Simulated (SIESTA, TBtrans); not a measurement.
# Green-function transport: 2 layers of LiF(001) between Fe(100) leads (relaxed at zero bias, lead layers held)

Which level of theory is enough for the transmission of 2 layers of LiF(001) between Fe(100) leads (relaxed at zero bias, lead layers held)? The current runs along the third cell vector; the first and last atoms are layers of the leads.

Program: SIESTA 5.4.2 and TBtrans 5.4.2. Level of theory: PBE, numerical atomic orbitals (DZP), PseudoDojo norm-conserving files converted to PSML; other levels are named step by step, in the first sound run; inputs show where later runs differ. Results are calculated unless marked as measured.

## (1) The structure

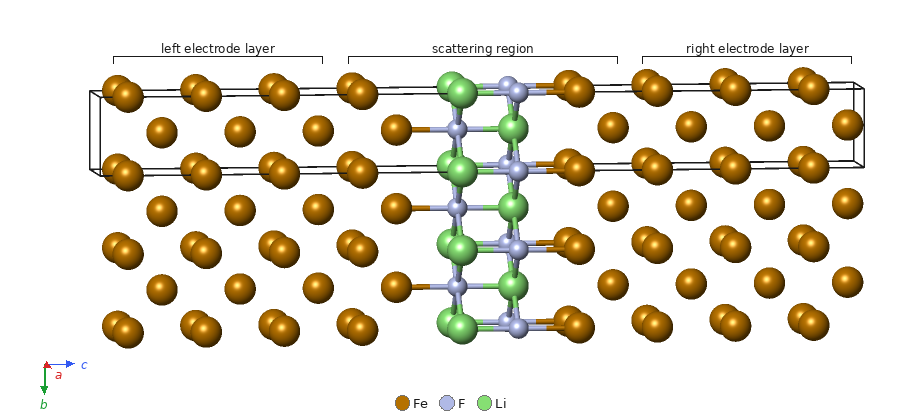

The cell as given, from the side, with the c axis across the page (iron orange, fluorine light blue, lithium green). 1×3×1 cells are drawn. Some periodic images of atoms are drawn too.

The cell holds 20 atoms: 16 Fe, 2 F and 2 Li. Its edges and angles: a = 2.830 Å, b = 2.830 Å, c = 27.655 Å, α = 90.0°, β = 90.0°, γ = 90.0°. Regions: left electrode layer, 6 atoms (6 Fe); scattering region, 8 atoms (4 Fe, 2 F and 2 Li); right electrode layer, 6 atoms (6 Fe). The structure's axis is c.

## (2) Relaxation with the leads held

The cell was put together by a script, and a conductance hangs on how the channel binds, so the channel relaxes first, in a cell of fixed length. The input lists the atoms that are held; the electrode layers are among them, since they must match the electrode run.

Contents of RELAX.fdf:

```
SystemLabel RELAX
NumberOfAtoms 20
NumberOfSpecies 3
%block ChemicalSpeciesLabel
  1 26 Fe
  2 9 F
  3 3 Li
%endblock ChemicalSpeciesLabel
LatticeConstant 1.0 Ang
%block LatticeVectors
  2.830000 0.000000 0.000000
  0.000000 2.830000 0.000000
  0.000000 0.000000 27.655000
%endblock LatticeVectors
AtomicCoordinatesFormat Ang
%block AtomicCoordinatesAndAtomicSpecies
  0.000000 0.000000 0.707500 1
  1.415000 1.415000 2.122500 1
  0.000000 0.000000 3.537500 1
  1.415000 1.415000 4.952500 1
  0.000000 0.000000 6.367500 1
  1.415000 1.415000 7.782500 1
  0.000000 0.000000 9.197500 1
  1.415000 1.415000 10.612500 1
  1.415000 1.415000 12.812500 2
  0.000000 0.000000 12.812500 3
  0.000000 0.000000 14.842500 2
  1.415000 1.415000 14.842500 3
  0.000000 0.000000 17.042500 1
  1.415000 1.415000 18.457500 1
  0.000000 0.000000 19.872500 1
  1.415000 1.415000 21.287500 1
  0.000000 0.000000 22.702500 1
  1.415000 1.415000 24.117500 1
  0.000000 0.000000 25.532500 1
  1.415000 1.415000 26.947500 1
%endblock AtomicCoordinatesAndAtomicSpecies
%block DM.InitSpin
  1 2.50
  2 2.50
  3 2.50
  4 2.50
  5 2.50
  6 2.50
  7 2.50
  8 2.50
  13 2.50
  14 2.50
  15 2.50
  16 2.50
  17 2.50
  18 2.50
  19 2.50
  20 2.50
%endblock DM.InitSpin
XC.Functional GGA
XC.Authors PBE
PAO.BasisSize DZP
PAO.EnergyShift 0.01 Ry
PAO.SplitNorm 0.15
Mesh.Cutoff 200 Ry
ElectronicTemperature 1200 K
Spin polarized
MaxSCFIterations 100
SCF.MustConverge false
SCF.DM.Tolerance 0.001
SCF.H.Tolerance 0.01 eV
SCF.Mixer.Method Pulay
SCF.Mixer.Weight 0.1
SCF.Mixer.History 8
WriteMullikenPop 1
PAO.Polarization.NonPerturbative true
%block kgrid.MonkhorstPack
  4 0 0 0.0
  0 4 0 0.0
  0 0 1 0.0
%endblock kgrid.MonkhorstPack
Diag.ParallelOverK true
MD.TypeOfRun Broyden
MD.Steps 14
MD.MaxForceTol 0.1 eV/Ang
MD.MaxDispl 0.15 Ang
Geometry.Must.Converge false
WriteForces true
WriteMDXmol true
%block Geometry.Constraints
  atom [1 -- 6]
  atom [15 -- 20]
%endblock Geometry.Constraints
```

Launch:

```
$ OMP_NUM_THREADS=1 mpirun -n 4 siesta RELAX.fdf > relax.out
```

Log:

```text
[set-up: chosen lines alone; mixer, timer, moment and ruler lines and repeats of a warning are left out throughout]
                           *  WELCOME TO SIESTA  *
reinit: Reading from file RELAX.fdf
reinit: System Label: RELAX
Semicore shell(s) with  8 electrons included in the valence for Fe
Semicore shell(s) with  2 electrons included in the valence for Li
%block PAO.Basis                 # Define Basis set
# WARNING: This information might be incomplete!
Fe                    5                    # Species label, number of l-shells
 n=3   0   1                         # n, l, Nzeta
   2.379
   1.000
 n=4   0   2                         # n, l, Nzeta
   6.575      4.796
   1.000      1.000
 n=3   1   1                         # n, l, Nzeta
   2.635
   1.000
 n=4   1   1                         # n, l, Nzeta
   6.575
   1.000
 n=3   2   2                         # n, l, Nzeta
   4.098      2.575
   1.000      1.000
F                     3                    # Species label, number of l-shells
 n=2   0   2                         # n, l, Nzeta
   3.215      2.050
   1.000      1.000
 n=2   1   2                         # n, l, Nzeta
   3.929      2.489
   1.000      1.000
 n=3   2   1                         # n, l, Nzeta
   3.929
   1.000
Li                    3                    # Species label, number of l-shells
 n=1   0   1                         # n, l, Nzeta
   2.447
   1.000
 n=2   0   2                         # n, l, Nzeta
   8.986      6.783
   1.000      1.000
 n=2   1   1                         # n, l, Nzeta
   8.986
   1.000
%endblock PAO.Basis
siesta: System type = bulk
initatomlists: Number of atoms, orbitals, and projectors:     20   342   330
redata: Spin configuration                          = collinear
redata: Mesh Cutoff                                 =   200.0000 Ry
redata: Max. number of SCF Iter                     =      100
Total number of electrons:   276.000000
siesta: k-grid: Number of k-points = 11
  [ 1 -- 6 ]
  [ 15 -- 20 ]
                        Begin Broyden opt. move =      0
Attempting to read DM from file... Failed...
InitMesh: MESH = 30 x 30 x 240 = 216000
InitMesh: Mesh cutoff (required, used) =   200.000   208.150 Ry
[...]
iscf     Eharris(eV)        E_KS(eV)     FreeEng(eV)     dDmax    Ef(eV) dHmax(eV)
   scf:    1   -55909.796215   -56184.259614   -56184.991122  0.519602 -2.293319 64.709477
   scf:    2     3957.559831   -36714.647743   -36715.194982  1.069234 -3.739092**********
   scf:    3   -47667.471973   -55517.658369   -55518.421383  1.030840 -3.201011248.605576
   scf:    4   -55890.812725   -56029.870203   -56030.559353  0.342240 -3.367803 94.892931
   scf:    5   -56286.102032   -56258.113392   -56258.768015  0.134285 -3.733422 24.906345
   scf:    6   -56192.911231   -56263.754874   -56264.401350  0.245893 -4.217741 35.414399
   scf:    7   -56289.647304   -56288.068072   -56288.746023  0.093400 -4.577792  5.800578
   scf:    8   -56289.066719   -56290.060078   -56290.721378  0.044166 -4.738437  6.977326
   scf:    9   -56283.868551   -56288.410747   -56289.067134  0.028232 -4.732672 12.292098
   scf:   10   -56279.955487   -56287.653439   -56288.284139  0.080688 -4.694485 13.610534
   scf:   11   -56291.594035   -56290.038393   -56290.681295  0.029363 -4.713601  7.586470
   scf:   12   -56291.268110   -56290.786777   -56291.427839  0.007154 -4.716568  3.953847
[... 103 or more further cycles, with the geometry moves between them ...]
   scf:   15   -56291.252250   -56291.252774   -56291.865497  0.000371 -4.778188  0.324020
   scf:   16   -56291.249126   -56291.251810   -56291.864730  0.001590 -4.777768  0.448776
   scf:   17   -56291.252514   -56291.253381   -56291.866577  0.001268 -4.776628  0.144933
   scf:   18   -56291.254180   -56291.254056   -56291.867031  0.000889 -4.776590  0.054360
   scf:   19   -56291.253610   -56291.254027   -56291.866920  0.000375 -4.776206  0.092849
   scf:   20   -56291.253833   -56291.254032   -56291.867093  0.000317 -4.776334  0.013486
   scf:   21   -56291.254094   -56291.254068   -56291.867098  0.000126 -4.776319  0.016768
   scf:   22   -56291.254051   -56291.254062   -56291.867100  0.000087 -4.776291  0.013190
   scf:   23   -56291.254075   -56291.254071   -56291.867101  0.000036 -4.776281  0.016960
   scf:   24   -56291.254031   -56291.254056   -56291.867101  0.000105 -4.776250  0.013599
   scf:   25   -56291.254064   -56291.254068   -56291.867098  0.000127 -4.776266  0.021825
   scf:   26   -56291.254089   -56291.254082   -56291.867106  0.000075 -4.776261  0.008840
SCF Convergence by DM+H criterion
max |DM_out - DM_in|         :     0.0000753885
max |H_out - H_in|      (eV) :     0.0088403738
SCF cycle converged after 26 iterations
[...]
siesta: E_KS(eV) =           -56291.2541
[...]
Max    0.051820    constrained
[...]
outcoor: Relaxed atomic coordinates (Ang):
[...]
siesta: Final energy (eV):
siesta:  Band Struct. =   -9845.240944
siesta:       Kinetic =   26286.551453
siesta:       Hartree =   36667.703345
siesta:         Edftu =       0.000000
siesta:       Eso     =       0.000000
siesta:    Ext. field =       0.000000
siesta:         Exch. =   -7703.595156
siesta:         Corr. =    -441.163713
siesta:     Bulk bias =       0.000000
siesta:   Exch.-corr. =   -8144.758869
siesta:  Ion-electron = -101227.134869
siesta:       Ion-ion =   -9873.615142
siesta:       Ekinion =       0.000000
siesta: D3 dispersion =       0.000000
siesta:         Total =  -56291.254082
siesta:         Fermi =      -4.776261
siesta: Atomic forces (eV/Ang):
siesta:      1    0.000000    0.000000   -0.030801
siesta:      2   -0.000000   -0.000000    0.035649
siesta:      3    0.000000    0.000000   -0.019713
siesta:      4   -0.000000   -0.000000    0.022354
siesta:      5    0.000000    0.000000   -0.221478
siesta:      6    0.000000   -0.000000   -0.203769
siesta:      7   -0.000000   -0.000000    0.028806
siesta:      8    0.000000   -0.000000   -0.031789
siesta:      9    0.000000    0.000000   -0.051552
siesta:     10    0.000000    0.000000   -0.051579
siesta:     11    0.000000    0.000000    0.051275
siesta:     12   -0.000000   -0.000000    0.051820
siesta:     13   -0.000000   -0.000000    0.031697
siesta:     14   -0.000000    0.000000   -0.028577
siesta:     15    0.000000   -0.000000    0.203727
siesta:     16    0.000000   -0.000000    0.221418
siesta:     17    0.000000    0.000000   -0.022427
siesta:     18   -0.000000   -0.000000    0.019656
siesta:     19   -0.000000   -0.000000   -0.035620
siesta:     20   -0.000000   -0.000000    0.030903
siesta: ----------------------------------------
siesta:    Tot   -0.000000   -0.000000    0.000001
[...]
WARNING: BASIS_ENTHALPY and BASIS_HARRIS_ENTHALPY files are deprecated. They will be removed in future releases.
[...]
Mulliken Atomic Populations:
Atom #   charge [q] valence [e]      Sz [e]  Species
     1    -0.000304   16.000304    2.200106  Fe
     2    -0.000019   16.000019    2.203828  Fe
     3    -0.001862   16.001862    2.189944  Fe
     4     0.001444   15.998556    2.194782  Fe
     5    -0.008991   16.008991    2.172456  Fe
     6     0.028050   15.971950    2.369951  Fe
     7    -0.188266   16.188266    2.290697  Fe
     8     0.329785   15.670215    2.990083  Fe
     9    -0.345258    7.345258    0.023601  F
    10     0.185457    2.814543   -0.038512  Li
    11    -0.345258    7.345258    0.023600  F
    12     0.185454    2.814546   -0.038513  Li
    13     0.329754   15.670246    2.990062  Fe
    14    -0.188260   16.188260    2.290712  Fe
    15     0.028067   15.971933    2.369969  Fe
    16    -0.008967   16.008967    2.172509  Fe
    17     0.001442   15.998558    2.194805  Fe
    18    -0.001892   16.001892    2.189964  Fe
    19    -0.000057   16.000057    2.203848  Fe
    20    -0.000320   16.000320    2.200131  Fe
-------------------------------------------
 Total     0.000000               37.194022
[...]
Job completed
Job completed
```

The job ended after 4.6 min (4 MPI ranks of Arm Neoverse V1, shared host; peak memory 1 GiB).

The steps of the relaxation:

```csv
step,energy less that of the first step (eV)
1,0.0000
2,-0.0391
3,-0.0676
```

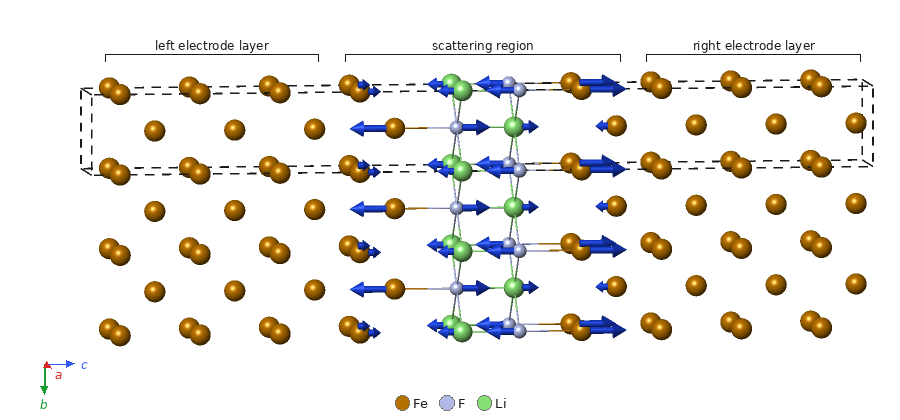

Displacements in the relaxation, exaggerated; the longest in the cell stands for 0.05 Å. 1×3×1 cells are drawn. Some periodic images of atoms are drawn too.

The atoms that moved most (Å):

```csv
atom,dx,dy,dz,length
Fe8,0.000,0.000,-0.049,0.049
Fe13,0.000,0.000,0.049,0.049
F11,0.000,0.000,-0.037,0.037
F9,0.000,0.000,0.037,0.037
Li12,0.000,0.000,0.022,0.022
Li10,0.000,0.000,-0.022,0.022
Fe7,0.000,0.000,0.017,0.017
Fe14,0.000,0.000,-0.017,0.017
```

The relaxed structure:

```xyz
20
Lattice="2.8300 0.0000 0.0000 0.0000 2.8300 0.0000 0.0000 0.0000 27.6550" Properties=species:S:1:pos:R:3 pbc="T T T"
Fe    0.0000    0.0000    0.7075
Fe    1.4150    1.4150    2.1225
Fe    0.0000    0.0000    3.5375
Fe    1.4150    1.4150    4.9525
Fe    0.0000    0.0000    6.3675
Fe    1.4150    1.4150    7.7825
Fe    0.0000    0.0000    9.2141
Fe    1.4150    1.4150   10.5635
F     1.4150    1.4150   12.8499
Li    0.0000    0.0000   12.7906
F     0.0000    0.0000   14.8051
Li    1.4150    1.4150   14.8644
Fe    0.0000    0.0000   17.0915
Fe    1.4150    1.4150   18.4409
Fe    0.0000    0.0000   19.8725
Fe    1.4150    1.4150   21.2875
Fe    0.0000    0.0000   22.7025
Fe    1.4150    1.4150   24.1175
Fe    0.0000    0.0000   25.5325
Fe    1.4150    1.4150   26.9475
```

This step gave:

```yaml
free_energy: -56291.8671 eV
fermi_energy: -4.776 eV
orbitals: 342
largest_force_component_on_a_free_atom: 0.05182 eV/Å
geometry_steps: 4
```

Mulliken moment by atom:

```csv
atom,Mulliken moment (μB)
Fe1,2.20
Fe2,2.20
Fe3,2.19
Fe4,2.19
Fe5,2.17
Fe6,2.37
Fe7,2.29
Fe8,2.99
F9,0.02
Li10,-0.04
F11,0.02
Li12,-0.04
Fe13,2.99
Fe14,2.29
Fe15,2.37
Fe16,2.17
Fe17,2.19
Fe18,2.19
Fe19,2.20
Fe20,2.20
```

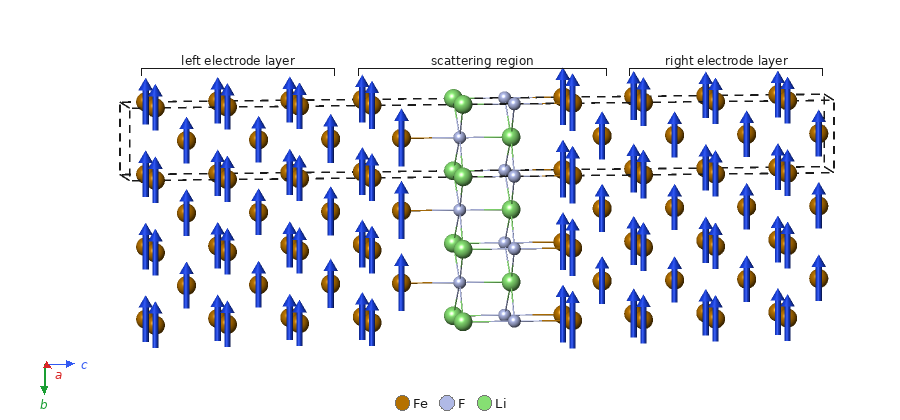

Mulliken moment as arrows, the longest 2.99 μB. Up and down stand for the sign. Arrows give size and sign along the axis of quantisation, drawn up and down the page. 1×3×1 cells are drawn. Some periodic images of atoms are drawn too.

The path lists 3 of the run's 4 geometries; the energy of the last one is missing from the table. From the first geometry to the last the energy changes by -0.0725 eV.

[end of part 1 of 5]

[Logs are printed without paths, hosts, clocks, repeated set-up lines and the standing remarks that a program may print on its own settings, such as how far it seeks lower states.]

[Hosts, paths, dates, database ids (printed as entryN), source tags and the programs' standing remarks are cut or masked in the printed files.]

[The hand estimate by Mott's formula is printed only where it lies within 25 % of the full integral.]
